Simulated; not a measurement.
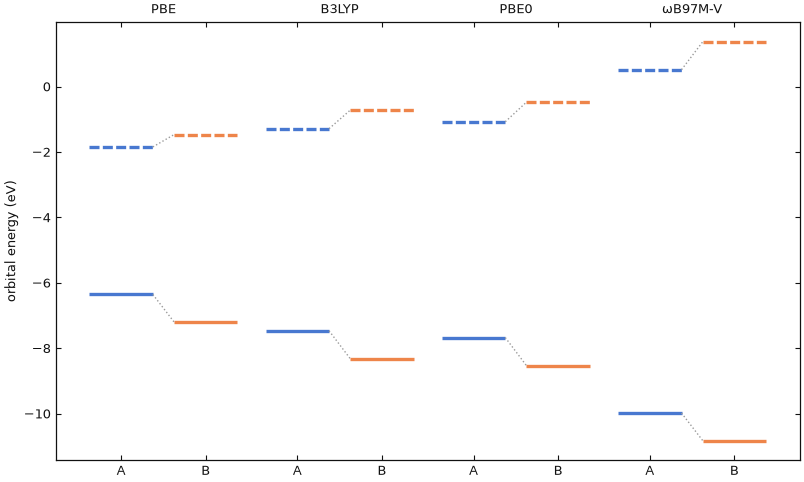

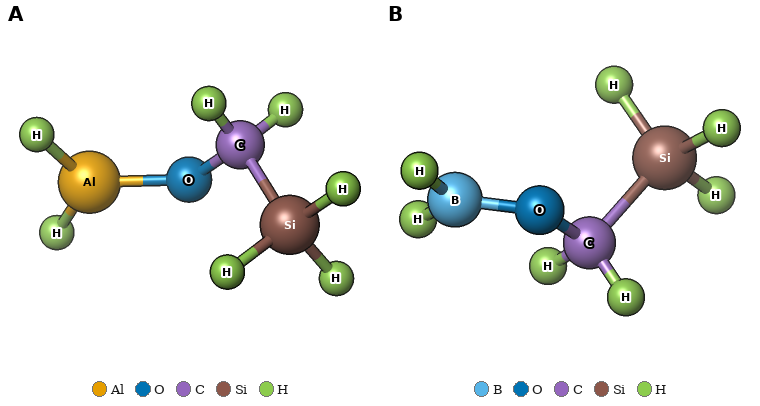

One change: A, CH₇AlOSi (SMILES [AlH2][O]C[SiH3]), becomes B, CH₇BOSi (SMILES BOC[SiH3]). AlH₂ on O is replaced by BH₂. HOMO (solid) and LUMO (dashed) computed in def2-TZVPP at PBE0-D4/def2-TZVP geometries, both minima by their frequencies, gas phase. Empty levels above zero depend strongly on the basis.

Question: What does the change do to HOMO and LUMO?

Answer: PBE: the HOMO falls by 0.84 eV, the LUMO rises by 0.38 eV, and the separation goes from 4.51 to 5.73 eV. B3LYP: the HOMO falls by 0.85 eV, the LUMO rises by 0.57 eV, and the separation goes from 6.18 to 7.60 eV. PBE0: the HOMO falls by 0.86 eV, the LUMO rises by 0.60 eV, and the separation goes from 6.60 to 8.06 eV. ωB97M-V: the HOMO falls by 0.84 eV, the LUMO rises by 0.85 eV, and the separation goes from 10.50 to 12.19 eV.

Question: Do the functionals agree on the effect?

Answer: They agree on the direction for both levels; the HOMO shift lies between −0.86 and −0.84 eV and the LUMO shift between 0.38 and 0.85 eV, while the separations themselves differ by up to 6.5 eV between functionals.

Caveats: one conformer of each flexible molecule.
